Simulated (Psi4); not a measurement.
**Single-point calculation, with input and output: CH₂F₂**

System: CH₂F₂.
Method: CASSCF/def2-SVP, RHF (Psi4 1.11).

The geometry comes from this level: PBE0-D4/def2-TZVP.

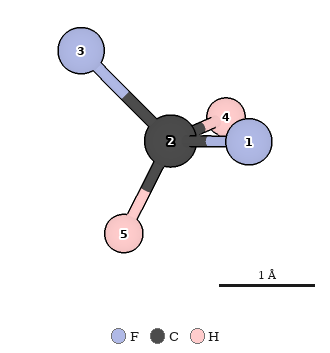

Figure 1. The structure as given in the input (ball-and-stick view, seen at a tilt; atoms are numbered from 1 in the order of the input). Bond lengths as drawn: C–F 1.35 Å and C–H 1.09 Å.

### Input file (job.py)
```python
import psi4

psi4.set_memory('1600 MB')
psi4.set_num_threads(1)
psi4.set_output_file('output.dat', False)

m = psi4.geometry("""
0 1
F     -1.073300     0.191200     0.698300
C      0.010100    -0.016900    -0.082300
F      1.090500    -0.179200     0.713200
H     -0.142700    -0.932900    -0.659500
H      0.165300     0.864200    -0.711100
symmetry c1
""")

options = {'basis': 'def2-SVP', 'puream': True, 'scf_type': 'df', 'restricted_docc': [12], 'active': [3], 'mcscf_type': 'df', 'mcscf_maxiter': 80, 'mcscf_r_convergence': 0.0001, 'mcscf_e_convergence': 1e-06, 'nat_orbs': True}
psi4.set_options(options)

result = psi4.energy('casscf', molecule=m)
print(f'casscf energy: {result:.10f} Eh')
```

Run as:
```bash
python job.py
```

### The program's output
```
Psi4 1.11 release

   => Loading Basis Set <=

    Name: DEF2-SVP
    Role: ORBITAL
    Keyword: BASIS

         ---------------------------------------------------------
                                   SCF
                              RHF Reference
                        1 Threads,   1525 MiB Core
         ---------------------------------------------------------

  ==> Geometry <==

    Molecular point group: c1
    Full point group: C1

    Geometry (in Angstrom), charge = 0, multiplicity = 1:

       Center              X                  Y                   Z               Mass
    ------------   -----------------  -----------------  -----------------  -----------------
         F           -1.082350704635     0.192047042128     0.228271803451    18.998403162730
         C            0.001049295365    -0.016052957872    -0.552328196549    12.000000000000
         F            1.081449295365    -0.178352957872     0.243171803451    18.998403162730
         H           -0.151750704635    -0.932052957872    -1.129528196549     1.007825032230
         H            0.156249295365     0.865047042128    -1.181128196549     1.007825032230

  Running in c1 symmetry.

  Rotational constants: A =      1.66146  B =      0.35522  C =      0.31074 [cm^-1]
  Rotational constants: A =  49809.34438  B =  10649.09100  C =   9315.63596 [MHz]
  Nuclear repulsion =   77.468210530799951

  Charge       = 0
  Multiplicity = 1
  Electrons    = 26
  Nalpha       = 13
  Nbeta        = 13

  ==> Algorithm <==

  SCF Algorithm Type is DF.
  DIIS enabled.
  MOM disabled.
  Fractional occupation disabled.
  Guess Type is SAD.
  Energy threshold   = 1.00e-08
  Density threshold  = 1.00e-08
  Integral threshold = 1.00e-12

  ==> Primary Basis <==

  Basis Set: DEF2-SVP
    Blend: DEF2-SVP
    Number of shells: 24
    Number of basis functions: 52
    Number of Cartesian functions: 55
    Spherical Harmonics?: true
    Max angular momentum: 2

   => Loading Basis Set <=

    Name: (DEF2-SVP AUX)
    Role: JKFIT
    Keyword: DF_BASIS_SCF

  ==> Integral Setup <==

  DFHelper Memory: AOs need 0.006 GiB; user supplied 1.118 GiB.
  SCF_SUBTYPE=INCORE selected. In-core MEM_DF algorithm will be used.
  Using in-core AOs.

  ==> MemDFJK: Density-Fitted J/K Matrices <==

    J tasked:                   Yes
    K tasked:                   Yes
    wK tasked:                   No
    Memory [MiB]:              1144
    Algorithm:                 Core
    Schwarz Cutoff:           1E-12
    Mask sparsity (%):       0.0740
    Fitting Condition:        1E-10

   => Auxiliary Basis Set <=

  Basis Set: (DEF2-SVP AUX)
    Blend: DEF2-UNIVERSAL-JKFIT
    Number of shells: 87
    Number of basis functions: 265
    Number of Cartesian functions: 315
    Spherical Harmonics?: true
    Max angular momentum: 4

  Minimum eigenvalue in the overlap matrix is 1.5088280383E-02.
  Reciprocal condition number of the overlap matrix is 3.4491552795E-03.
    Using symmetric orthogonalization.

  ==> Pre-Iterations <==

  SCF Guess: Superposition of Atomic Densities via on-the-fly atomic UHF (no occupation information).

   -------------------------
    Irrep   Nso     Nmo
   -------------------------
     A         52      52
   -------------------------
    Total      52      52
   -------------------------

  ==> Iterations <==

                           Total Energy        Delta E     RMS |[F,P]|

   @DF-RHF iter SAD:  -237.13286910618964   -2.37133e+02   0.00000e+00
   @DF-RHF iter   1:  -237.66385617112232   -5.30987e-01   6.43790e-03 ADIIS/DIIS
   @DF-RHF iter   2:  -237.69997461248335   -3.61184e-02   3.39065e-03 ADIIS/DIIS
   @DF-RHF iter   3:  -237.71001574549456   -1.00411e-02   5.36668e-04 ADIIS/DIIS
   @DF-RHF iter   4:  -237.71045700601525   -4.41261e-04   1.05250e-04 ADIIS/DIIS
   @DF-RHF iter   5:  -237.71047780430217   -2.07983e-05   2.85016e-05 DIIS
   @DF-RHF iter   6:  -237.71048007708876   -2.27279e-06   7.17737e-06 DIIS
   @DF-RHF iter   7:  -237.71048024203236   -1.64944e-07   1.07462e-06 DIIS
   @DF-RHF iter   8:  -237.71048024523731   -3.20495e-09   1.03300e-07 DIIS
   @DF-RHF iter   9:  -237.71048024526067   -2.33626e-11   1.23415e-08 DIIS
   @DF-RHF iter  10:  -237.71048024526107   -3.97904e-13   2.53432e-09 DIIS
  Energy and wave function converged.

  ==> Post-Iterations <==

    Orbital Energies [Eh]
    ---------------------

    Doubly Occupied:

       1A    -26.298884     2A    -26.298847     3A    -11.411631
       4A     -1.636828     5A     -1.572634     6A     -0.957370
       7A     -0.778564     8A     -0.770489     9A     -0.755286
      10A     -0.664606    11A     -0.629510    12A     -0.619532
      13A     -0.534556

    Virtual:

      14A      0.189120    15A      0.238343    16A      0.294625
      17A      0.348666    18A      0.643400    19A      0.704366
      20A      0.709970    21A      0.747564    22A      0.824774
      23A      0.827628    24A      1.300629    25A      1.327441
      26A      1.396211    27A      1.442985    28A      1.629612
      29A      1.646258    30A      1.649624    31A      1.785677
      32A      1.918538    33A      1.961888    34A      2.065731
      35A      2.114661    36A      2.132876    37A      2.142174
      38A      2.307330    39A      2.444261    40A      2.537031
      41A      3.068954    42A      3.094028    43A      3.436638
      44A      3.447998    45A      3.452147    46A      3.487897
      47A      3.515611    48A      3.753167    49A      3.806615
      50A      3.876778    51A      4.157745    52A      4.253193

    Final Occupation by Irrep:
              A
    DOCC [    13 ]
    NA   [    13 ]
    NB   [    13 ]

  @DF-RHF Final Energy:  -237.71048024526107

   => Energetics <=

    Nuclear Repulsion Energy =             77.4682105307999507
    One-Electron Energy =                -484.4999087801593873
    Two-Electron Energy =                 169.3212180040983981
    Total Energy =                       -237.7104802452610670

Computation Completed

Properties will be evaluated at   0.000000,   0.000000,   0.000000 [a0]

Properties computed using the SCF density matrix

 Multipole Moments:

 ------------------------------------------------------------------------------------
     Multipole            Electronic (a.u.)      Nuclear  (a.u.)        Total (a.u.)
 ------------------------------------------------------------------------------------

 L = 1.  Multiply by 2.5417464519 to convert [e a0] to [Debye]
 Dipole X            :         -0.0033901            0.0050676            0.0016775
 Dipole Y            :          0.0497886           -0.0757344           -0.0259458
 Dipole Z            :          1.7189752           -2.6109082           -0.8919330
 Magnitude           :                                                    0.8923119

 ------------------------------------------------------------------------------------

	total time  =          1 seconds =       0.02 minutes
  Constructing Basis Sets for MCSCF...

   => Loading Basis Set <=

    Name: (DEF2-SVP AUX)
    Role: JKFIT
    Keyword: DF_BASIS_SCF

         ---------------------------------------------------------
                Multi-Configurational Self-Consistent Field
                            (a 'D E T C I' module)

         ---------------------------------------------------------

   ==> Parameters <==

    EX LEVEL       =        2      H0 BLOCKSIZE  =     1000
    VAL EX LEVEL   =        0      H0 GUESS SIZE =     1000
    H0COUPLINGSIZE =        0      H0 COUPLING   =       NO
    MAXITER        =       12      NUM PRINT     =       20
    NUM ROOTS      =        1      ICORE         =        1
    PRINT LVL      =        1      FCI           =      YES
    R CONV         = 1.00e-07      MIXED         =      YES
    E CONV         = 1.00e-06      MIXED4        =      YES
    R4S            =       NO      REPL OTF      =       NO
    DIAG METHOD    =      SEM      FOLLOW ROOT   =        0
    PRECONDITIONER = DAVIDSON      UPDATE        = DAVIDSON
    S              =   0.0000      Ms0           =      YES
    GUESS VECTOR   =  H0BLOCK      OPENTYPE      =     NONE
    COLLAPSE SIZE  =        1      HD AVG        = EVANGELISTI
    MAX NUM VECS   =       13      REF SYM       =     AUTO
    IOPEN        =       NO

    EX ALLOW       =  1  1
    STATE AVERAGE  =  0(1.00)

   ==> CI Orbital and Space information <==

   ------------------------------------
               Space    Total     A
   ------------------------------------
                 Nso       52    52
                 Nmo       52    52
               Ndocc       13    13
               Nsocc        0     0
   ------------------------------------
               MCSCF Spaces
   ------------------------------------
         Frozen DOCC        0     0
     Restricted DOCC       12    12
              Active        3     3
     Restricted UOCC       37    37
         Frozen UOCC        0     0
   ------------------------------------

   ==> Setting up CI strings <==

    There are 3 alpha and 3 beta strings
    The CI space requires 9 (9.00E+00) determinants and 1 blocks

   ==> Setting up DF-MCSCF integrals <==

  DFHelper Memory: AOs need 0.006 GiB; user supplied 1.192 GiB.
  SCF_SUBTYPE=INCORE selected. In-core MEM_DF algorithm will be used.
  Using in-core AOs.

  ==> MemDFJK: Density-Fitted J/K Matrices <==

    J tasked:                   Yes
    K tasked:                   Yes
    wK tasked:                   No
    Memory [MiB]:              1220
    Algorithm:                 Core
    Schwarz Cutoff:           1E-12
    Mask sparsity (%):       0.0740
    Fitting Condition:        1E-10

   => Auxiliary Basis Set <=

  Basis Set: (DEF2-SVP AUX)
    Blend: DEF2-UNIVERSAL-JKFIT
    Number of shells: 87
    Number of basis functions: 265
    Number of Cartesian functions: 315
    Spherical Harmonics?: true
    Max angular momentum: 4

  DFHelper Memory: AOs need 0.006 GiB; user supplied 1.192 GiB.
  SCF_SUBTYPE=INCORE selected. In-core MEM_DF algorithm will be used.
  Using in-core AOs.

   ==> Starting DF-MCSCF iterations <==

           Iter         Total Energy       Delta E   Orb RMS    CI RMS  NCI NORB
   @DF-MCSCF  1:   -237.711219685768   -7.3944e-04  2.22e-04  2.91e-14    1    1  Initial CI
      Warning! Maxstep = 0.80, scaling to 0.50
   @DF-MCSCF  2:   -237.717435239903   -6.2156e-03  1.11e-03  6.89e-10    4    1  TS
   @DF-MCSCF  3:   -237.722140941766   -4.7057e-03  7.83e-04  7.95e-07    3    1  TS
   @DF-MCSCF  4:   -237.723239249649   -1.0983e-03  4.29e-04  1.59e-07    4    1  TS, DIIS
   @DF-MCSCF  5:   -237.723664096533   -4.2485e-04  3.17e-04  1.47e-07    4    1  TS, DIIS
   @DF-MCSCF  6:   -237.724099306240   -4.3521e-04  1.89e-04  2.41e-07    4    1  TS, DIIS
   @DF-MCSCF  7:   -237.724124103769   -2.4798e-05  9.46e-05  7.14e-08    4    1  TS, DIIS
   @DF-MCSCF  8:   -237.724164332513   -4.0229e-05  7.88e-05  1.80e-15    5    1  TS, DIIS
   @DF-MCSCF  9:   -237.724191343022   -2.7011e-05  9.14e-05  4.77e-08    4    1  TS, DIIS
   @DF-MCSCF 10:   -237.724160568061    3.0775e-05  5.77e-05  3.24e-08    4    1  TS, DIIS
   @DF-MCSCF 11:   -237.724158280866    2.2872e-06  2.01e-05  5.62e-15    5    1  TS, DIIS
   @DF-MCSCF 12:   -237.724159506721   -1.2259e-06  1.63e-05  5.37e-15    5    1  TS, DIIS
   @DF-MCSCF 13:   -237.724159840989   -3.3427e-07  6.43e-06  1.30e-08    4    1  TS, DIIS

          @DF-MCSCF has converged!

   @DF-MCSCF Final Energy: -237.724159840989074

   Computing CI Natural Orbitals

   ==> Starting CI iterations <==

    H0 Block Eigenvalue = -237.72415984

    Simultaneous Expansion Method (Block Davidson Method)
    Using 1 initial trial vectors

     Iter   Root       Total Energy       Delta E      C RMS

   @CI  0:     0   -237.724159840989   -1.8035E+00   1.0421E-13
    Warning: Norm of correction (root 0) is < 1.0E-13
   @CI  1:     0   -237.724159840989   0.0000E+00   1.0826E-14 c

   ==> Energetics <==

    SCF energy =         -237.710480245261067
    Total MCSCF energy = -237.724159840989074

   ==> MCSCF root 0 information <==

    MCSCF Root 0 energy =  -237.724159840988960

   Active Space Natural occupation numbers:

         A   1.984728         A   0.010368         A   0.004904

   The 9 most important determinants:

    *   1    0.996175  (    0,    0)  13AX
    *   2   -0.071999  (    1,    1)  14AX
    *   3   -0.049518  (    2,    2)  15AX
    *   4    0.000000  (    0,    1)  13AA 14AB
    *   5    0.000000  (    1,    0)  13AB 14AA
    *   6    0.000000  (    1,    2)  14AA 15AB
    *   7    0.000000  (    2,    1)  14AB 15AA
    *   8   -0.000000  (    0,    2)  13AA 15AB
    *   9   -0.000000  (    2,    0)  13AB 15AA

Properties will be evaluated at   0.000000,   0.000000,   0.000000 [a0]

Properties computed using the CASSCF density matrix

 Multipole Moments:

 ------------------------------------------------------------------------------------
     Multipole            Electronic (a.u.)      Nuclear  (a.u.)        Total (a.u.)
 ------------------------------------------------------------------------------------

 L = 1.  Multiply by 2.5417464519 to convert [e a0] to [Debye]
 Dipole X            :         -0.0033894            0.0050676            0.0016783
 Dipole Y            :          0.0498553           -0.0757344           -0.0258791
 Dipole Z            :          1.7205653           -2.6109082           -0.8903429
 Magnitude           :                                                    0.8907205

 ------------------------------------------------------------------------------------
```

### Standard output
```
casscf energy: -237.7241598410 Eh
```

### Results in brief

```json
{"quantity": "outcome", "value": "converged"}
{"quantity": "total energy", "value": "−237.724160 hartree"}
{"quantity": "SCF energy", "value": "−237.710480 hartree"}
{"quantity": "CASSCF energy", "value": "−237.724160 hartree"}
{"quantity": "correlation energy", "value": "−0.013680 hartree"}
{"quantity": "basis functions", "value": "52"}
{"quantity": "hardware", "value": "1 thread of Intel Xeon @ 3.00GHz (Skylake/Cascade Lake), 12 GiB of memory available, shared host"}
{"quantity": "wall time", "value": "2.6 s"}
{"quantity": "peak memory", "value": "0.2 GiB"}
```

### Notes

Further notes kept with the run: active space taken by orbital order; may be a local solution.
